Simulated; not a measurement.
Geometry relaxation of SiH₃SO (charge −1)

The run: geometry relaxation of SiH₃SO, charge −1, SMILES O[SiH2][S-]. Method and program: RKS wB97M-V/def2-SVPD.

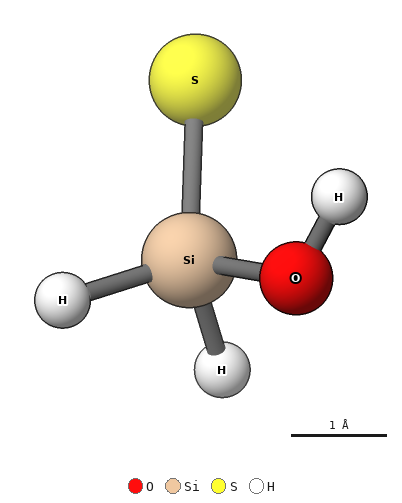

Figure 1. The input geometry (ball-and-stick view, seen at a tilt).

### Results in brief

- outcome: converged
- total energy: −20803.6910 eV
- mean-field energy: −20803.6910 eV
- largest force (length of the vector) at the end: 0.001 eV/Å
- hardware: 1 thread of Intel Xeon (Sapphire Rapids), 192 GiB of memory available, shared host
- wall time: 61 s
- peak memory: 0.3 GiB

### Input file
```yaml
crystal:
  periodic: [false, false, false]
  atoms:
    - { symbol: O, position_ang: [-0.356843, -1.334156, -0.030305] }
    - { symbol: Si, position_ang: [0.264343, 0.285211, 0.150748] }
    - { symbol: S, position_ang: [-0.809919, 1.670971, -0.94283] }
    - { symbol: H, position_ang: [-1.120297, -1.25119, -0.630693] }
    - { symbol: H, position_ang: [1.74004, 0.138888, -0.210028] }
    - { symbol: H, position_ang: [0.282666, 0.490285, 1.663107] }
total_charge: -1
basis:
  gaussian: { orbitals: def2-SVPD }
hamiltonian:
  xc: { name: wB97M-V }
output:
  forces: true
relax:
  f_tol: 0.003
  max_steps: 120
```

Run as:
```bash
dft run input.yaml --threads 1 --pin off --max-ram 2560MiB --backend cpu --events-out ev --progress --plain --runs-dir out
```

### Log
```
The last accepted step is kept in [file] (removed where the run ends without a failure and the disk answers)
Engine: dft, x86_64-unknown-linux-gnu
Functional definition: wB97M-V
  parameter omega = 0.3/bohr
  parameter cx = 0.15
  parameter cx01 = 1.007
  parameter cx10 = 0.259
  parameter css00 = 0.443
  parameter css04 = -1.437
  parameter css10 = -4.535
  parameter css20 = -3.390
  parameter css43 = 4.278
  parameter cos00 = 1.000
  parameter cos10 = 1.358
  parameter cos20 = 2.924
  parameter cos21 = -8.812
  parameter cos60 = -1.390
  parameter cos61 = 9.142
  parameter b = 6.0
  parameter c = 0.01
  gx(w, u) = 1 - cx + cx01*u + cx10*w
  gss(w, u) = css00 + css04*u^4 + css10*w + css20*w^2 + css43*w^4*u^3
  gos(w, u) = cos00 + cos10*w + (cos20 + cos21*u)*w^2 + (cos60 + cos61*u)*w^6
  exchange = spin_sum(e_x_unif_sr(omega)*gx(b97_w, b97_u_x)) + cx*exact_x_sr(omega) + exact_x_lr(omega)
  correlation = spin_sum(e_c_pw_mod_same_spin*gss(b97_w, b97_u_same))
      + integral(e_c_pw_mod_opposite_spin*gos(b97_w_opposite, b97_u_opposite)) + vv10(b, c)
971 factors; integrals over basis functions are off by at most 5.6e-4 eV
388 factors; integrals over basis functions are off by at most 7.7e-7 eV
mean field evaluation 1: about -20802.0509 eV, gradient 2.3e1 eV
mean field evaluation 2: about -20802.7750 eV, gradient 1.9e1 eV
mean field evaluation 4: about -20803.6665 eV, gradient 1.4e0 eV
mean field evaluation 8: about -20803.6736 eV, gradient 1.6e-2 eV
mean field -20803.67362302 eV, -764.5209044094 hartree, gradient 5.5e-5 eV, S^2 0.000000; 0 other end points of the search recorded, 0 dependent functions left out
the calculation of the forces begins
reference -20803.67367553 eV, -764.5209063394 hartree; 21, 21 occupied and 77, 77 virtual orbitals, 971 factors
relax step   1: F+E_penalty+E_count = -20803.67362302 eV  Δ(F+E_penalty+E_count) = +0.000e0 eV  max|allowed force component| = 5.059e-1 eV/Å  Δτ_max = 0.0000 Å  (26 SCF iters, accepted)
these checks for a lower state are left out or cut short: starts, cluster_reference, orbital_swaps, neighbouring_geometries, increment
971 factors; integrals over basis functions are off by at most 5.2e-4 eV
388 factors; integrals over basis functions are off by at most 7.4e-7 eV
mean field evaluation 16: about -20803.6817 eV, gradient 1.6e0 eV
mean field -20803.68835655 eV, -764.5214458566 hartree, gradient 2.3e-5 eV, S^2 0.000000; 0 other end points of the search recorded, 0 dependent functions left out
the calculation of the forces begins
reference -20803.68840891 eV, -764.5214477810 hartree; 21, 21 occupied and 77, 77 virtual orbitals, 971 factors
relax step   2: F+E_penalty+E_count = -20803.68835655 eV  Δ(F+E_penalty+E_count) = -1.473e-2 eV  max|allowed force component| = 2.676e-1 eV/Å  Δτ_max = 0.0250 Å  (29 SCF iters, accepted)
these checks for a lower state are left out or cut short: starts, cluster_reference, orbital_swaps, neighbouring_geometries, increment
971 factors; integrals over basis functions are off by at most 5.1e-4 eV
388 factors; integrals over basis functions are off by at most 7.5e-7 eV
mean field -20803.69025978 eV, -764.5215157991 hartree, gradient 3.2e-5 eV, S^2 0.000000; 0 other end points of the search recorded, 0 dependent functions left out
the calculation of the forces begins
reference -20803.69031213 eV, -764.5215177229 hartree; 21, 21 occupied and 77, 77 virtual orbitals, 971 factors
relax step   3: F+E_penalty+E_count = -20803.69025978 eV  Δ(F+E_penalty+E_count) = -1.903e-3 eV  max|allowed force component| = 1.183e-1 eV/Å  Δτ_max = 0.0084 Å  (29 SCF iters, accepted)
these checks for a lower state are left out or cut short: starts, cluster_reference, orbital_swaps, neighbouring_geometries, increment
971 factors; integrals over basis functions are off by at most 5.1e-4 eV
388 factors; integrals over basis functions are off by at most 7.5e-7 eV
mean field -20803.69071767 eV, -764.5215326264 hartree, gradient 3.1e-5 eV, S^2 0.000000; 0 other end points of the search recorded, 0 dependent functions left out
the calculation of the forces begins
reference -20803.69077003 eV, -764.5215345506 hartree; 21, 21 occupied and 77, 77 virtual orbitals, 971 factors
relax step   4: F+E_penalty+E_count = -20803.69071767 eV  Δ(F+E_penalty+E_count) = -4.579e-4 eV  max|allowed force component| = 3.473e-2 eV/Å  Δτ_max = 0.0027 Å  (28 SCF iters, accepted)
these checks for a lower state are left out or cut short: starts, cluster_reference, orbital_swaps, neighbouring_geometries, increment
971 factors; integrals over basis functions are off by at most 5.1e-4 eV
388 factors; integrals over basis functions are off by at most 7.5e-7 eV
mean field evaluation 32: about -20803.6874 eV, gradient 4.4e-4 eV
mean field -20803.69091601 eV, -764.5215399153 hartree, gradient 3.2e-5 eV, S^2 0.000000; 0 other end points of the search recorded, 0 dependent functions left out
the calculation of the forces begins
reference -20803.69096839 eV, -764.5215418401 hartree; 21, 21 occupied and 77, 77 virtual orbitals, 971 factors
relax step   5: F+E_penalty+E_count = -20803.69091601 eV  Δ(F+E_penalty+E_count) = -1.983e-4 eV  max|allowed force component| = 1.109e-2 eV/Å  Δτ_max = 0.0082 Å  (29 SCF iters, accepted)
these checks for a lower state are left out or cut short: starts, cluster_reference, orbital_swaps, neighbouring_geometries, increment
971 factors; integrals over basis functions are off by at most 5.1e-4 eV
388 factors; integrals over basis functions are off by at most 7.5e-7 eV
mean field -20803.69092949 eV, -764.5215404105 hartree, gradient 6.7e-5 eV, S^2 0.000000; 0 other end points of the search recorded, 0 dependent functions left out
the calculation of the forces begins
reference -20803.69098187 eV, -764.5215423355 hartree; 21, 21 occupied and 77, 77 virtual orbitals, 971 factors
relax step   6: F+E_penalty+E_count = -20803.69092949 eV  Δ(F+E_penalty+E_count) = -1.347e-5 eV  max|allowed force component| = 7.135e-3 eV/Å  Δτ_max = 0.0024 Å  (23 SCF iters, accepted)
these checks for a lower state are left out or cut short: starts, cluster_reference, orbital_swaps, neighbouring_geometries, increment
971 factors; integrals over basis functions are off by at most 5.1e-4 eV
388 factors; integrals over basis functions are off by at most 7.5e-7 eV
mean field -20803.69093100 eV, -764.5215404661 hartree, gradient 1.2e-5 eV, S^2 0.000000; 0 other end points of the search recorded, 0 dependent functions left out
the calculation of the forces begins
reference -20803.69098338 eV, -764.5215423911 hartree; 21, 21 occupied and 77, 77 virtual orbitals, 971 factors
relax step   7: F+E_penalty+E_count = -20803.69093100 eV  Δ(F+E_penalty+E_count) = -1.514e-6 eV  max|allowed force component| = 6.493e-4 eV/Å  Δτ_max = 0.0003 Å  (21 SCF iters, accepted)
```

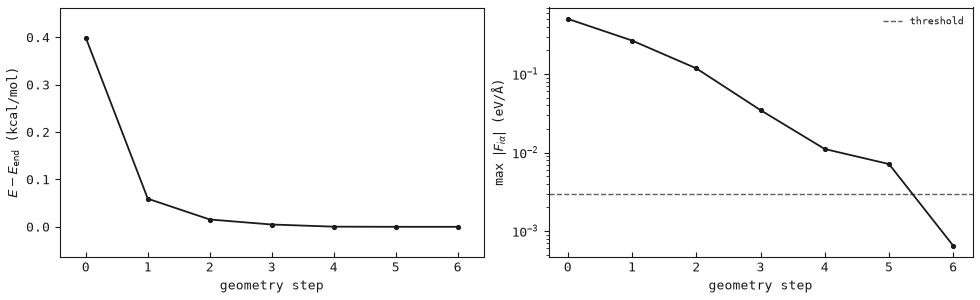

Figure 2. Progress of the relaxation, step by step (the first geometry is step 0 here and step 1 in the log).

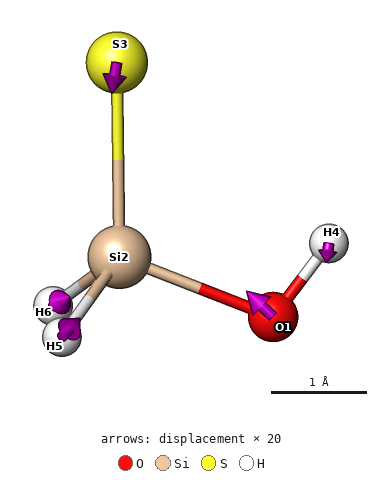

Figure 3. The starting structure with the displacements as pink arrows, magnified 20 times (ball-and-stick view, seen on its broad side). The two geometries are laid on each other by the best rigid fit. After 6 geometry steps the energy has fallen by 0.40 kcal/mol. The largest force component goes from 0.51 to 0.00065 eV/Å. The largest move after the best rigid fit is that of O1, 0.020 Å. Largest moves by element: O 0.020 Å, H 0.019 Å, S 0.017 Å, Si 0.002 Å. Distances before and after: Si2–H5 1.526 → 1.507 Å, O1–Si2 1.744 → 1.724 Å, Si2–S3 2.066 → 2.051 Å, O1–H4 0.975 → 0.964 Å. (Atoms are counted from 1 in the order of the input.)

```
971 factors; integrals over basis functions are off by at most 5.1e-4 eV
388 factors; integrals over basis functions are off by at most 7.5e-7 eV
mean field -20803.69093100 eV, -764.5215404661 hartree, gradient 1.2e-5 eV, S^2 0.000000; 1 other end points of the search recorded, 0 dependent functions left out
the calculation of the forces begins
reference -20803.69098338 eV, -764.5215423911 hartree; 21, 21 occupied and 77, 77 virtual orbitals, 971 factors
Total energy: -20803.69098338 eV, -764.5215423911 hartree
Atom 0 at    -0.357279    -1.313894    -0.030825 Å, force     0.000366    -0.000649     0.000391 eV/Å
Atom 1 at     0.264812     0.283973     0.152265 Å, force     0.000253    -0.000581     0.000534 eV/Å
Atom 2 at    -0.799275     1.661706    -0.932605 Å, force     0.000332     0.000269     0.000093 eV/Å
Atom 3 at    -1.111998    -1.257203    -0.627280 Å, force    -0.000554     0.000061    -0.000483 eV/Å
Atom 4 at     1.720900     0.138854    -0.206722 Å, force    -0.000451     0.000523    -0.000046 eV/Å
Atom 5 at     0.282831     0.486573     1.645166 Å, force     0.000054     0.000378    -0.000490 eV/Å
Dipole moment:     0.056493    -0.435890     0.125733 e Å
```

### Trajectory as extended XYZ (Å, eV, eV/Å), 7 frames, from step=1 to step=7
```
6
Properties=species:S:1:pos:R:3:forces:R:3 step=1 energy=-20803.67362
O    -0.3568   -1.3342   -0.0303   -0.2853   0.5059  -0.3094
Si    0.2643    0.2852    0.1507    0.0318  -0.1421   0.0532
S    -0.8099    1.6710   -0.9428    0.1803  -0.2679   0.1896
H    -1.1203   -1.2512   -0.6307    0.3992  -0.0875   0.3202
H     1.7400    0.1389   -0.2100   -0.3167   0.0332   0.0700
H     0.2827    0.4903    1.6631   -0.0094  -0.0414  -0.3237
6
Properties=species:S:1:pos:R:3:forces:R:3 step=2 energy=-20803.68836
O    -0.3590   -1.3227   -0.0328   -0.0157   0.2553  -0.0575
Si    0.2680    0.2852    0.1540   -0.0023  -0.2676   0.0491
S    -0.8038    1.6485   -0.9338   -0.0311   0.0665  -0.0368
H    -1.1149   -1.2408   -0.6300    0.1021  -0.0455   0.0858
H     1.7272    0.1405   -0.2080   -0.0627   0.0046   0.0261
H     0.2824    0.4893    1.6505    0.0097  -0.0133  -0.0666
6
Properties=species:S:1:pos:R:3:forces:R:3 step=3 energy=-20803.69026
O    -0.3562   -1.3191   -0.0304    0.0092   0.1183  -0.0142
Si    0.2642    0.2841    0.1515    0.0157  -0.1050   0.0326
S    -0.8024    1.6568   -0.9341   -0.0146   0.0146  -0.0143
H    -1.1102   -1.2455   -0.6266   -0.0146  -0.0459  -0.0035
H     1.7201    0.1384   -0.2040    0.0145   0.0062  -0.0163
H     0.2844    0.4853    1.6436   -0.0101   0.0118   0.0157
6
Properties=species:S:1:pos:R:3:forces:R:3 step=4 energy=-20803.69072
O    -0.3566   -1.3164   -0.0306    0.0051   0.0347  -0.0021
Si    0.2654    0.2822    0.1529    0.0000  -0.0121   0.0027
S    -0.8017    1.6562   -0.9335   -0.0016   0.0036  -0.0020
H    -1.1103   -1.2469   -0.6271   -0.0188  -0.0301  -0.0093
H     1.7207    0.1386   -0.2065    0.0128   0.0008  -0.0014
H     0.2825    0.4862    1.6448    0.0025   0.0031   0.0122
6
Properties=species:S:1:pos:R:3:forces:R:3 step=5 energy=-20803.69092
O    -0.3576   -1.3143   -0.0314    0.0111   0.0032   0.0082
Si    0.2654    0.2832    0.1528   -0.0107   0.0067  -0.0093
S    -0.8001    1.6599   -0.9329    0.0054  -0.0028   0.0046
H    -1.1123   -1.2549   -0.6275   -0.0073  -0.0025  -0.0054
H     1.7213    0.1393   -0.2062    0.0019  -0.0025  -0.0007
H     0.2833    0.4869    1.6453   -0.0004  -0.0020   0.0026
6
Properties=species:S:1:pos:R:3:forces:R:3 step=6 energy=-20803.69093
O    -0.3572   -1.3141   -0.0309   -0.0031  -0.0011  -0.0020
Si    0.2646    0.2838    0.1521    0.0071   0.0010   0.0052
S    -0.7990    1.6618   -0.9325   -0.0031   0.0023  -0.0028
H    -1.1121   -1.2573   -0.6272    0.0013  -0.0009   0.0010
H     1.7208    0.1391   -0.2066   -0.0013  -0.0006  -0.0005
H     0.2829    0.4867    1.6450   -0.0010  -0.0007  -0.0009
6
Properties=species:S:1:pos:R:3:forces:R:3 step=7 energy=-20803.69093
O    -0.3573   -1.3139   -0.0308    0.0004  -0.0006   0.0004
Si    0.2648    0.2840    0.1523    0.0003  -0.0006   0.0005
S    -0.7993    1.6617   -0.9326    0.0003   0.0003   0.0001
H    -1.1120   -1.2572   -0.6273   -0.0006   0.0001  -0.0005
H     1.7209    0.1389   -0.2067   -0.0005   0.0005   0.0000
H     0.2828    0.4866    1.6452    0.0001   0.0004  -0.0005
```
